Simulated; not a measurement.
**Mo2S4 sheet: levels of theory**

The task, for Mo2S4 sheet: compare levels of theory; the runs are relaxing the atoms and single point.

Computed with an electronic-structure code (DFT PBE+D3(BJ), scalar-relativistic, plane waves, PAW, and further levels as typed in the inputs, unless a step's input says otherwise).

### 1 The starting structure

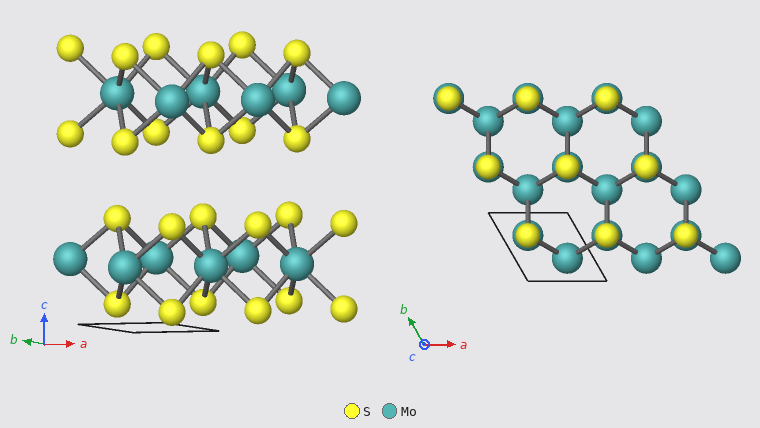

Start, viewed from the side (left, normal up) and from above (right); sulfur yellow, molybdenum teal. 3×3×1 cells are drawn.

Coordinates:

```cif
data_structure
_symmetry_space_group_name_H-M 'P 1'
_symmetry_Int_Tables_number 1
_cell_length_a 3.1600
_cell_length_b 3.1600
_cell_length_c 27.2770
_cell_angle_alpha 90.000
_cell_angle_beta 90.000
_cell_angle_gamma 120.000
_cell_volume 235.89
loop_
_atom_site_label
_atom_site_type_symbol
_atom_site_fract_x
_atom_site_fract_y
_atom_site_fract_z
_atom_site_occupancy
S1 S 0.66667 0.33333 0.32995 1
Mo1 Mo 0.33333 0.66667 0.38732 1
S2 S 0.66667 0.33333 0.44470 1
S3 S 0.33333 0.66667 0.55530 1
Mo2 Mo 0.66667 0.33333 0.61268 1
S4 S 0.33333 0.66667 0.67005 1
```

### 2 Relaxing the atoms: Mo2S4 sheet, no spin

input.yaml

```yaml
crystal:
  lattice:
    - [3.16, 0.0, 0.0]
    - [-1.58, 2.736640276, 0.0]
    - [0.0, 0.0, 27.277]
  atoms:
    - { symbol: S, position: [0.6666666667, 0.3333333333, 0.3299483081] }
    - { symbol: Mo, position: [0.3333333333, 0.6666666667, 0.3873226528] }
    - { symbol: S, position: [0.6666666667, 0.3333333333, 0.4446969975] }
    - { symbol: S, position: [0.3333333333, 0.6666666667, 0.5553030025] }
    - { symbol: Mo, position: [0.6666666667, 0.3333333333, 0.6126773472] }
    - { symbol: S, position: [0.3333333333, 0.6666666667, 0.6700516919] }
  periodic: [true, true, false]
scf:
  occupations: { method: gaussian, width: 0.02 }
  n_extra_bands: 6
output:
  forces: true
  stress: false
  write_density: true
  write_potential: true
  elf: true
  volumetric_format: npy
kpoints:
  mp_grid: { grid: [12, 12, 1] }
hamiltonian:
  xc: pbe
  dispersion: d3bj
relax:
  f_tol: 0.004
  max_steps: 100
```

The run is started by

```bash
> dft run input.yaml --threads 4 --pin off --max-ram 14336MiB --backend cpu --events-out ev --progress --plain --runs-dir out
```

Standard output, cut to the lines that bear on the results:

```text
Warning: crystal.periodic: the lattice vector that does not repeat stood 0.000° off the slab's normal, 27.277 Å along it as the deck builds it. The run solves the slab on a vector along the normal, 42.354 Å long, with every atom where it was (on the deck's vector they left 18.00 Å outside [...]
Warning: RAYON_NUM_THREADS=4 ignored (pool sized by the plan → 4); use --threads N
[...]
scf.n_extra_bands = 6 over 26 filled bands (N_el = 52.0): the run solves 32 bands
[...]
Pseudopotentials: kind: paw
Pseudopotential: S, paw, valence charge 6, recommended cutoff 420 eV (normal), S.paw
Pseudopotential: Mo, paw, valence charge 14, recommended cutoff 420 eV (normal), Mo.paw
Functional definition: PBE
[...]
Crystal: 6 atoms, lattice volume = 366.268 Å³
Basis set: ecut = 420 eV, 7077 PW (Γ), exchange–correlation on 48×48×576 points (8 copies of the dense FFT grid, shifted against one another)
Bands: 32, of which v1, the nominal top of the filled ones, is band 26 counted from 1 (25 counted from 0)
Symmetry: 12 space group operations
Space group: P-3m1 (ITA 164), of the structure as read, at distance tolerance 7.2e-5 Å
k-points: 19 of 144
[...]
SCF iter   1: F=—  HF=-13527.786643 eV  |F-HF|=—  |Δ(HF+E_count)|=         —  Δρ=3.16e-3  dr2=7.87e-2  ethr=1.77e-3  ⟨swp⟩=15.5  Hψ=4887  notcnv=0
[...]
relax step   1: F+E_penalty+E_count = -13527.79623038 eV  Δ(F+E_penalty+E_count) = +0.000e0 eV  max|allowed force component| = 3.198e-2 eV/Å  Δτ_max = 0.0000 Å  (8 SCF iters, dr2 threshold 4.00e-7 eV, accepted)
[...]
relax step   5: F+E_penalty+E_count = -13527.79829341 eV  Δ(F+E_penalty+E_count) = -2.073e-4 eV  max|allowed force component| = 5.590e-3 eV/Å  Δτ_max = 0.0086 Å  (7 SCF iters, accepted)
[...]
relax step   6: F+E_penalty+E_count = -13527.79833372 eV  Δ(F+E_penalty+E_count) = -4.031e-5 eV  max|allowed force component| = 2.248e-3 eV/Å  Δτ_max = 0.0079 Å  (9 SCF iters, accepted)
NSCF: frozen V_eff on 19 k-points
[...]
SCF converged after 9 iterations
Free energy (F): -13527.798334 eV
[...]
E sigma→0 (E₀):  -13527.798334 eV
Fermi energy:    -4.811797 eV
[...]
--- Forces (eV/Å), atoms counted from 1 ---
  atom   1  S     -0.00000000    -0.00000000     0.00224824
  atom   2  Mo     0.00000000    -0.00000000    -0.00164465
  atom   3  S      0.00000000    -0.00000000     0.00100594
  atom   4  S      0.00000000     0.00000000    -0.00100594
  atom   5  Mo     0.00000000     0.00000000     0.00164465
  atom   6  S     -0.00000000     0.00000000    -0.00224824
[...]
--- Band table (eV; the first three rows and the last of 19) ---
[...]
--- Relaxed structure (6 steps of the walk, 4 accepted, 0 SCFs on fresh bases) ---
  F+E_penalty+E_count = -13527.79833372 eV   max|allowed force component| = 2.248e-3 eV/Å
  cell:  # Å, volume = 366.2682 Å³
    - [3.160000000023772, 0.0, 0.0]
    - [-1.580000000011886, 2.736640275979413, 0.0]
    - [0.0, 0.0, 42.353999999825206]
  atoms:
    - { symbol: S, position: [0.6666666666666667, 0.33333333333333337, 0.2135673413636638] }
    - { symbol: Mo, position: [0.3333333333333334, 0.6666666666666667, 0.25051626598541465] }
    - { symbol: S, position: [0.6666666666666667, 0.33333333333333337, 0.28742497736556755] }
    - { symbol: S, position: [0.3333333333333334, 0.6666666666666667, 0.3565991998104389] }
    - { symbol: Mo, position: [0.6666666666666667, 0.33333333333333337, 0.3935079111905917] }
    - { symbol: S, position: [0.3333333333333334, 0.6666666666666667, 0.43045683581234273] }
```

Run time: 14 s. Hardware: 4 threads of Intel Xeon 6975P-C (Granite Rapids), shared host; peak memory 0.84 GiB.

Step by step:

| step | E - E(step 1) (eV/cell) | largest force component (eV/Å) |
| --- | --- | --- |
| 1 | 0.0000 | 0.0320 |
| 2 | 0.0110 | 0.1403 |
| 3 | -0.0019 | 0.0188 |
| 4 | -0.0018 | 0.0810 |
| 5 | -0.0021 | 0.0056 |
| 6 | -0.0021 | 0.0022 |

Step 1 is the start. Steps 2, 4 were tried and not accepted.

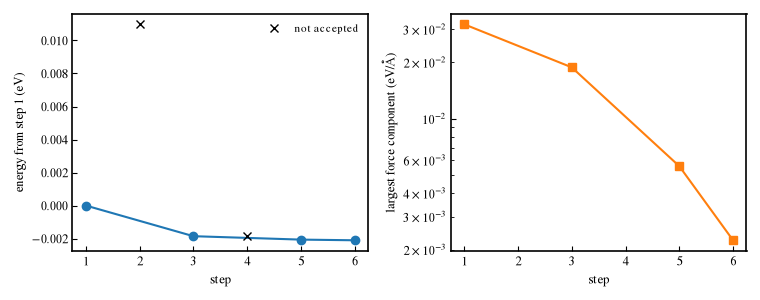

Energy and largest force along the relaxation.

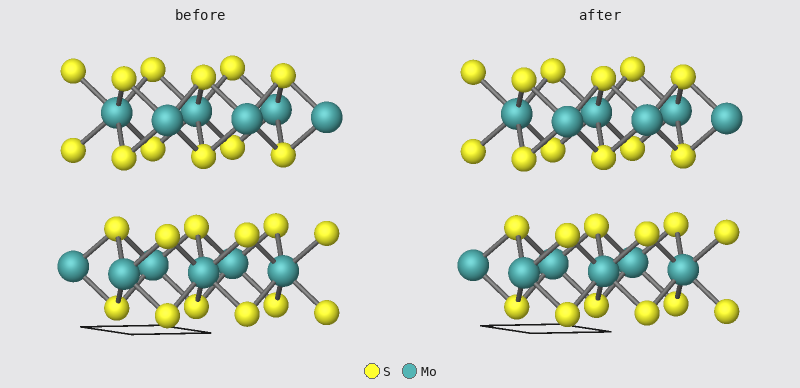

The structure before (left) and after (right) the relaxation, drawn at the same scale. The change is too small to see at this scale.

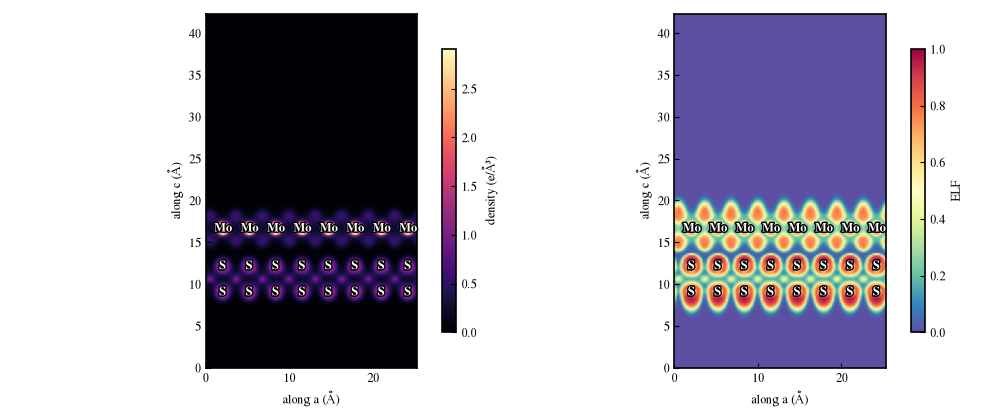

Density (left) and ELF (right) in a lattice plane of the grid's cell (edges 3.16 and 42.35 Å, at 0.333 of the third edge), which holds S and Mo. Only atoms in the plane are labelled; the density scale stops at 2.91 e/Å³. Both are smooth fields of the valence electrons: close to the nuclei they are not physical.

Outside the cores ELF peaks at 0.96 beside S, off the lines to its neighbours, 0.9 Å from S; 0.87 on the S–Mo line, 0.8 Å from S; 0.46 between the atoms, 1.8 Å from Mo.

### 3 Single point: PBE

It takes the final geometry of step 2.

input.yaml

```yaml
crystal:
  lattice:
    - [3.16, 0.0, 0.0]
    - [-1.58, 2.736640276, 0.0]
    - [0.0, 0.0, 42.3539999998]
  atoms:
    - { symbol: S, position: [0.6666666667, 0.3333333333, 0.2135673414] }
    - { symbol: Mo, position: [0.3333333333, 0.6666666667, 0.250516266] }
    - { symbol: S, position: [0.6666666667, 0.3333333333, 0.2874249774] }
    - { symbol: S, position: [0.3333333333, 0.6666666667, 0.3565991998] }
    - { symbol: Mo, position: [0.6666666667, 0.3333333333, 0.3935079112] }
    - { symbol: S, position: [0.3333333333, 0.6666666667, 0.4304568358] }
  periodic: [true, true, false]
scf:
  occupations: { method: gaussian, width: 0.01 }
  n_extra_bands: 8
output:
  eigenvalues: true
  eigenstates:
    kpoints:
      - [0.333333, 0.333333, 0.0]
      - [0.0, 0.0, 0.0]
      - [0.166667, 0.166667, 0.0]
      - [0.175, 0.175, 0.0]
      - [0.183333, 0.183333, 0.0]
    top_band: c8
    e_range: [-2.5, 3]
kpoints:
  mp_grid: { grid: [12, 12, 1] }
hamiltonian:
  xc: pbe
```

The run is started by

```bash
> dft run input.yaml --threads 4 --pin off --max-ram 14336MiB --backend cpu --events-out ev --progress --plain --runs-dir out
```

Standard output, cut to the lines that bear on the results:

```text
Warning: RAYON_NUM_THREADS=4 ignored (pool sized by the plan → 4); use --threads N
scf.n_extra_bands = 8 over 26 filled bands (N_el = 52.0): the run solves 34 bands
[...]
[... 4 set-up lines as earlier in the session ...]
[...]
Crystal: 6 atoms, lattice volume = 366.268 Å³
Basis set: ecut = 420 eV, 7077 PW (Γ)
Bands: 34, of which v1, the nominal top of the filled ones, is band 26 counted from 1 (25 counted from 0)
[... 2 set-up lines as earlier in the session ...]
k-points: 19 of 144
[...]
SCF iter   1: F=—  HF=-13525.547688 eV  |F-HF|=—  |Δ(HF+E_count)|=         —  Δρ=3.16e-3  dr2=8.07e-2  ethr=1.77e-3  ⟨swp⟩=16.3  Hψ=5364  notcnv=0
[...]
SCF iter   9: F=-13525.557228 eV  HF=-13525.557228 eV  |F-HF|=8.61e-9  |Δ(HF+E_count)|=   1.07e-8  Δρ=1.07e-6  dr2=1.04e-8  ethr=1.92e-10  ⟨swp⟩=13.1  Hψ=2692  notcnv=0
[...]
NSCF: frozen V_eff on 5 k-points
SCF converged after 9 iterations
Free energy (F): -13525.557228 eV
[...]
E sigma→0 (E₀):  -13525.557228 eV
Fermi energy:    -4.811513 eV
[...]
--- Band table (eV; the first three rows and the last of 19) ---
[...]
```

It took 3.5 s on 4 threads of Intel Xeon 6975P-C (Granite Rapids), shared host; peak memory 0.83 GiB.

### 4 Single point: PBE with spin-orbit coupling

It takes the final geometry of step 2.

input.yaml: that of step 3 with these lines changed.

```diff
@@ -31 +31,5 @@
   xc: pbe
+  pseudopotentials: { kind: paw_fr }
+magnetization:
+  noncollinear: true
+  spin_orbit: true
```

The run is started by

```bash
> dft run input.yaml --threads 4 --pin off --max-ram 14336MiB --backend cpu --events-out ev --progress --plain --runs-dir out
```

Standard output, cut to the lines that bear on the results:

```text
[...]
NSCF: frozen V_eff on 5 k-points
SCF converged after 10 iterations
Magnetization: |M| = 0.0000 μB,  M = (+0.0000, +0.0000, +0.0000) μB
Absolute magnetization: 0.0000 μB (∫|m|)
  site 0: m = (+0.0000, +0.0000, +0.0000) μB, |m| = 0.0000 μB  (R = 0.99 Å)
  site 1: m = (+0.0000, +0.0000, +0.0000) μB, |m| = 0.0000 μB  (R = 0.99 Å)
  site 2: m = (+0.0000, +0.0000, +0.0000) μB, |m| = 0.0000 μB  (R = 0.99 Å)
  site 3: m = (+0.0000, +0.0000, +0.0000) μB, |m| = 0.0000 μB  (R = 0.99 Å)
  site 4: m = (+0.0000, +0.0000, +0.0000) μB, |m| = 0.0000 μB  (R = 0.99 Å)
  site 5: m = (+0.0000, +0.0000, +0.0000) μB, |m| = 0.0000 μB  (R = 0.99 Å)
Free energy (F): -13527.914187 eV
[...]
E sigma→0 (E₀):  -13527.914187 eV
Fermi energy:    -4.811751 eV
[...]
--- Band table (eV; the first three rows and the last of 19) ---
[...]
```

Run time: 23 s. Hardware: 4 threads of Intel Xeon 6975P-C (Granite Rapids), shared host; peak memory 1.8 GiB.

[end of part 1 of 2]
